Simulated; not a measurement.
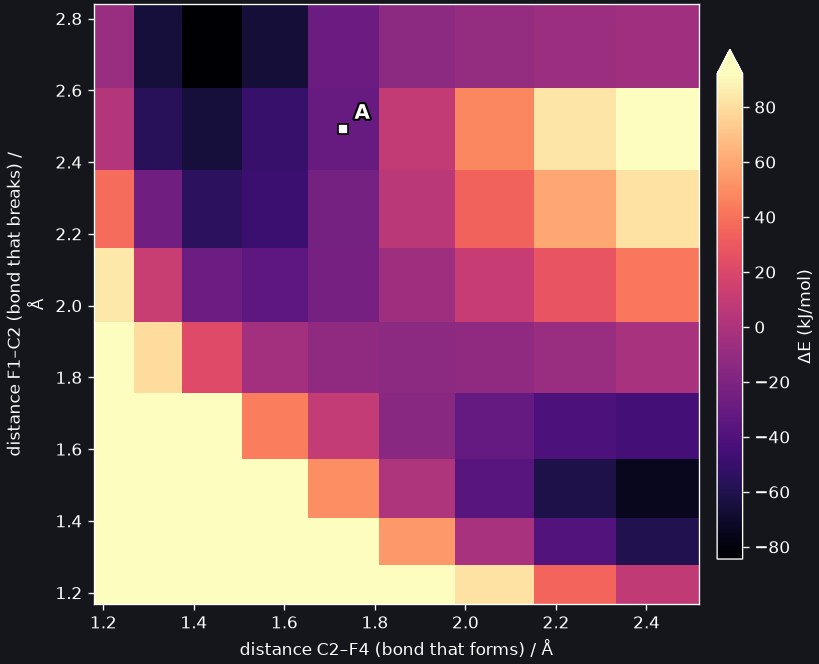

The reacting system C2H5F2 (fragments C₂H₅F + F where the first distance is long, F + C₂H₅F where the second is long), charge −1. First axis: distance C2–F4 (bond that forms). Second axis: distance F1–C2 (bond that breaks). Relaxed at each point: all other coordinates. The scan uses a 9 × 9 grid. Points are written as (first, second). Energies are in kJ/mol, from a guessed transition structure relaxed with its forming and breaking bonds held. Energies and slopes of some neighbouring points disagree (a jump in structure or state, or too coarse a mesh). The reference is spin-restricted, so regions where a bond is pulled apart into radicals lie too high. Level of theory: RKS PBE0-D4/def2-SVPD.

The picture shows one coloured cell a grid point, one colour for all values above the top of the scale, the point A.

Which way does the force act at A, and how strong is it?

A, at (1.729 Å, 2.493 Å), is not a stationary point. The computed force is 240 kJ/mol for each Å towards smaller values of the first coordinate and 12 kJ/mol for each Å towards smaller values of the second coordinate.

Timing: the run behind this (9 atoms in its input) needed 23 min of wall time on one thread of Arm Neoverse V1. Command: `dft run input.yaml --threads 1 --pin off --max-ram 2560MiB --backend cpu --events-out ev --progress --plain --runs-dir out`. The host was shared with other jobs. The program was a development build.
